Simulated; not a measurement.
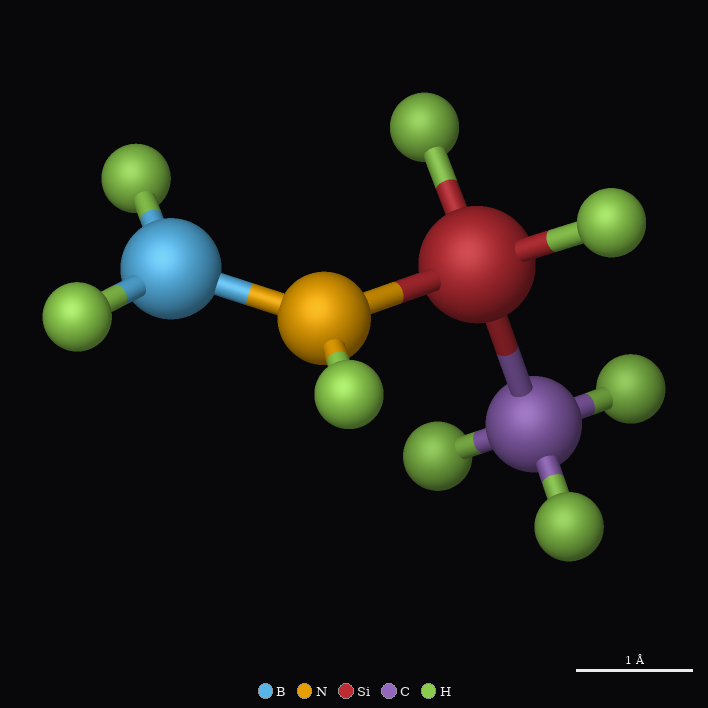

A ball-and-stick model of a molecule. Every bond is drawn as one stick, whatever its order.

> Count the atoms of each element.

CH8BNSi, 12 atoms: 1 carbon, 8 hydrogen, 1 boron, 1 nitrogen and 1 silicon.

> Name some functional groups or characteristic bonds that it holds.

Among them: Si–H bond, Si–N bond, B–H bond.

> Which point group does it belong to?

C1.

More results for the same structure follow; atom numbers are the same in all pictures, views and colours differ. The computed structure is the end point of a PBE0-D4/def2-TZVP optimisation.

Geometry

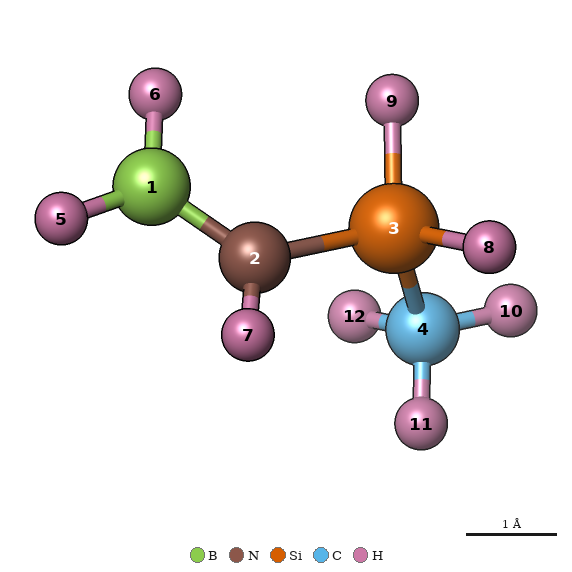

What are the angles N2–B1–H5, N2–B1–H6, B1–N2–Si3, B1–N2–H7, Si3–N2–H7, N2–Si3–C4, N2–Si3–H8, N2–Si3–H9, C4–Si3–H8, C4–Si3–H9, Si3–C4–H10, Si3–C4–H11, Si3–C4–H12?

```tsv
angle	degrees
N2–B1–H5	119.8
N2–B1–H6	119.0
B1–N2–Si3	126.8
B1–N2–H7	116.5
Si3–N2–H7	116.6
N2–Si3–C4	111.8
N2–Si3–H8	108.3
N2–Si3–H9	106.7
C4–Si3–H8	109.1
C4–Si3–H9	111.1
Si3–C4–H10	110.5
Si3–C4–H11	111.1
Si3–C4–H12	110.8
```

Dipole moment

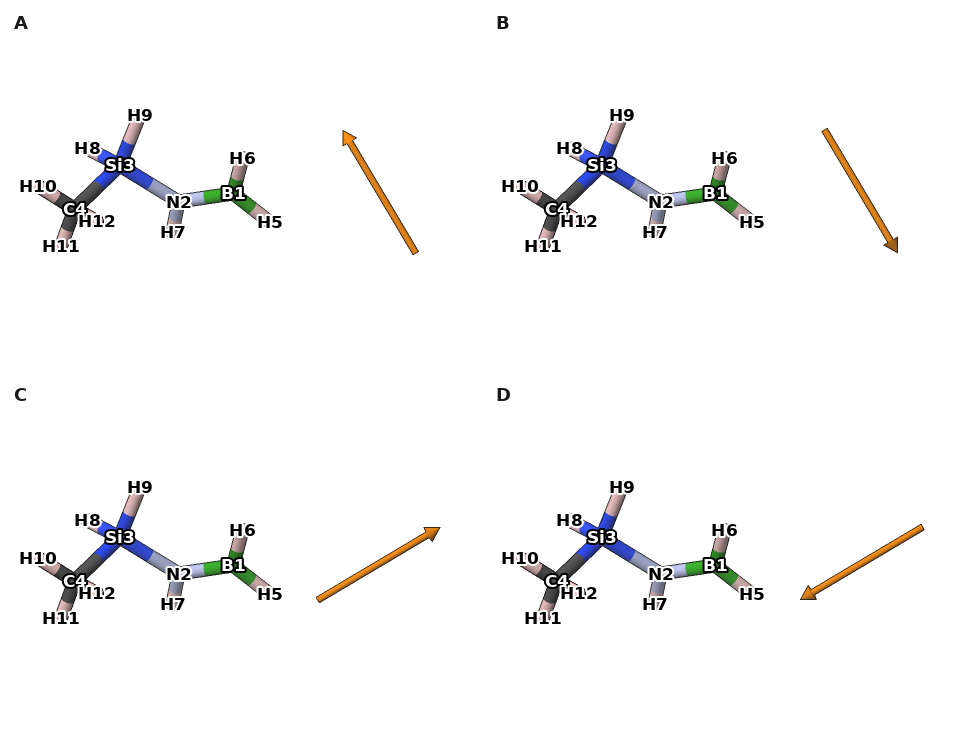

The same molecule four times, each with an arrow. Method: RKS PBE0-D4/def2-TZVP.

> Which arrow points along the dipole moment, from the negative to the positive end?

D. The dipole moment is 1.90 D; it points from the side of H6 to the side of H11 (the outermost atoms at the two ends).

Vibrations

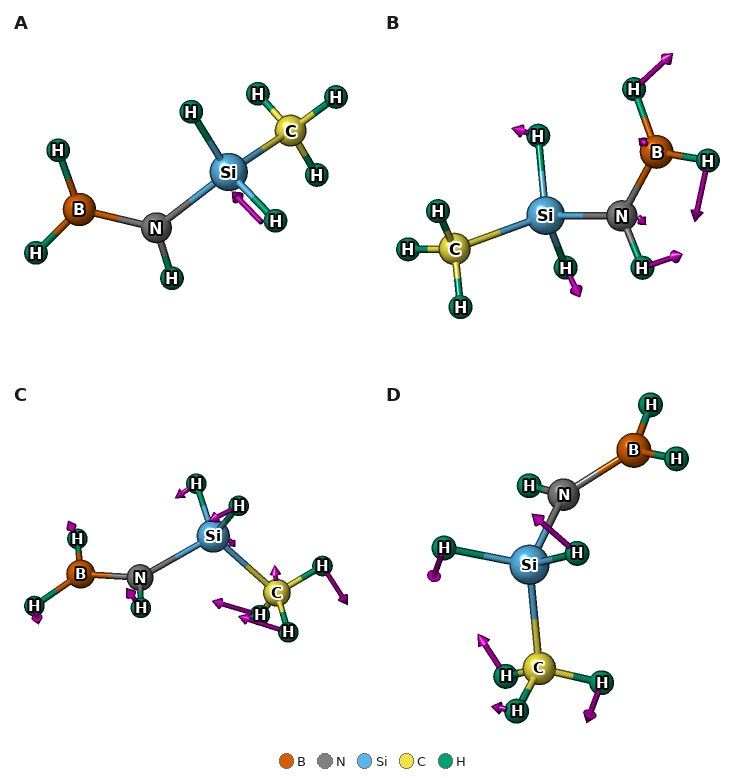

4 normal modes of one molecule or complex, as arrows. Harmonic vibrations computed with RKS PBE0-D4/def2-TZVP at a stationary point of the same level.

> Match the panels to the wavenumbers 496 cm⁻¹, 759 cm⁻¹, 971 cm⁻¹, 2205 cm⁻¹.

A: 2205 cm⁻¹, Si–H stretching
B: 971 cm⁻¹, angle bending
C: 759 cm⁻¹
D: 496 cm⁻¹, angle bending

Charges

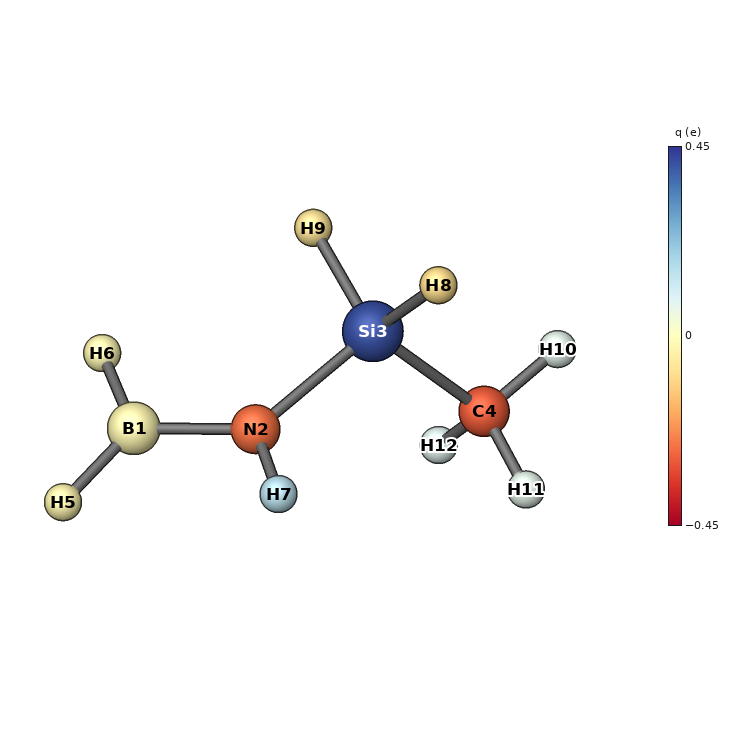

Atoms are coloured by their Mulliken charges. Properties computed with RKS r2SCAN-D4/def2-TZVPP.

List the Mulliken charges.

| atom | value (e) |
| --- | --- |
| B1 | −0.02 |
| N2 | −0.26 |
| Si3 | 0.41 |
| C4 | −0.29 |
| H5 | −0.02 |
| H6 | −0.02 |
| H7 | 0.15 |
| H8 | −0.09 |
| H9 | −0.07 |
| H10 | 0.07 |
| H11 | 0.07 |
| H12 | 0.08 |

Mulliken values depend strongly on the basis set and can even reverse the polarity of a bond.

Wall-clock times with 12 atoms in the input: r2SCAN-D4/def2-TZVPP single point, 8 s; PBE0-D4/def2-TZVP relaxation, 37 s; PBE0-D4/def2-TZVP vibrational analysis, 3.8 min. They ran on 2 threads (processor not recorded). Launch command: `dft run in.yaml --threads 2 --pin off --events-out ev --progress --plain --max-ram 32768MiB --backend cpu`. This isn't a like-for-like benchmark. The program was a development build.
